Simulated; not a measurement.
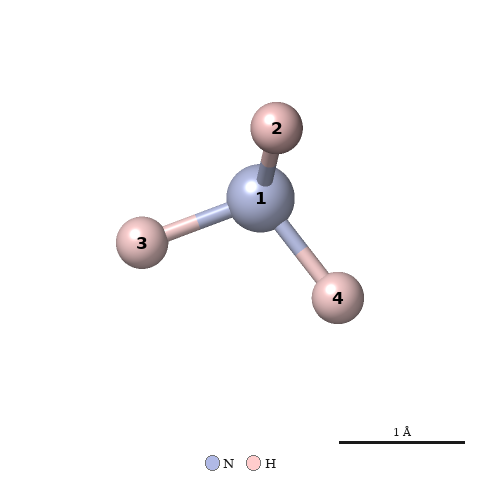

Numbered structure. Computed geometry: PBE0-D4/def2-TZVP optimisation.

Estimate the angles H2–N1–H3.

| angle | degrees |
| --- | --- |
| H2–N1–H3 | 107.1 |

Timing: the PBE0-D4/def2-TZVP relaxation behind this (4 atoms in its input) needed 0.85 s (wall time) on 4 threads of Arm Neoverse V1. The host was shared with other jobs. The program was a development build.
